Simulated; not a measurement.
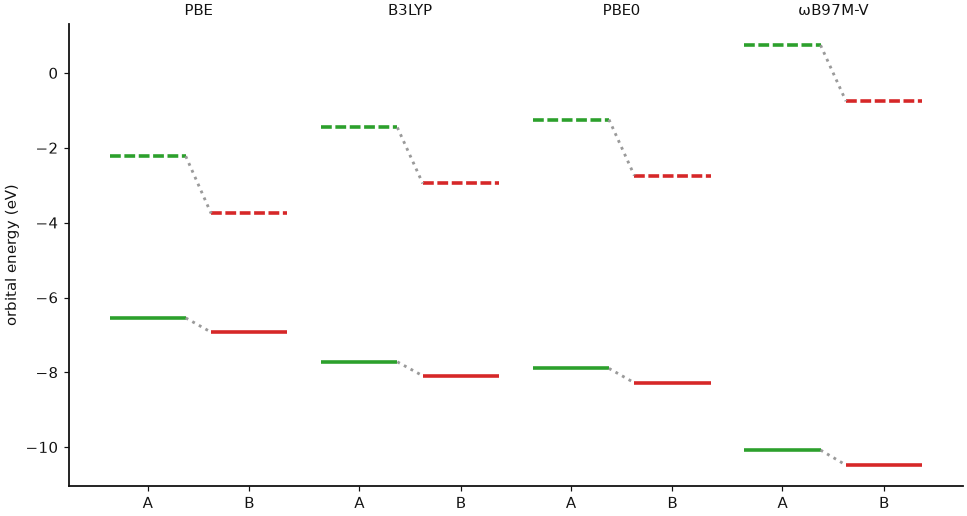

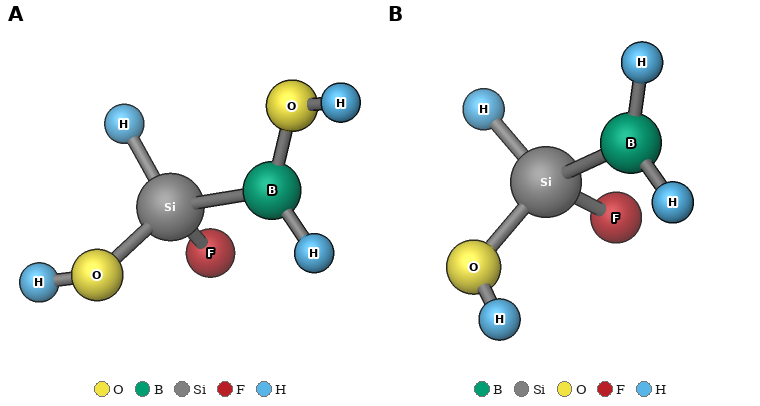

One change: A, BSiH₄O₂F (SMILES OB[Si@H](O)F), becomes B, BSiH₄OF (SMILES B[Si@H](O)F). OH on B is replaced by H. HOMO (solid) and LUMO (dashed) computed in def2-TZVPP at PBE0-D4/def2-TZVP geometries, both minima by their frequencies, gas phase. Empty levels above zero depend strongly on the basis.

**What does the change do to HOMO and LUMO?**

PBE: the HOMO falls by 0.38 eV, the LUMO falls by 1.53 eV, and the separation goes from 4.32 to 3.17 eV. B3LYP: the HOMO falls by 0.37 eV, the LUMO falls by 1.50 eV, and the separation goes from 6.27 to 5.14 eV. PBE0: the HOMO falls by 0.39 eV, the LUMO falls by 1.50 eV, and the separation goes from 6.65 to 5.54 eV. ωB97M-V: the HOMO falls by 0.40 eV, the LUMO falls by 1.50 eV, and the separation goes from 10.82 to 9.73 eV.

**Do the functionals agree on the effect?**

They agree on the direction for both levels; the HOMO shift lies between −0.40 and −0.37 eV and the LUMO shift between −1.53 and −1.50 eV, while the separations themselves differ by up to 6.6 eV between functionals.

Note: one conformer of each flexible molecule.
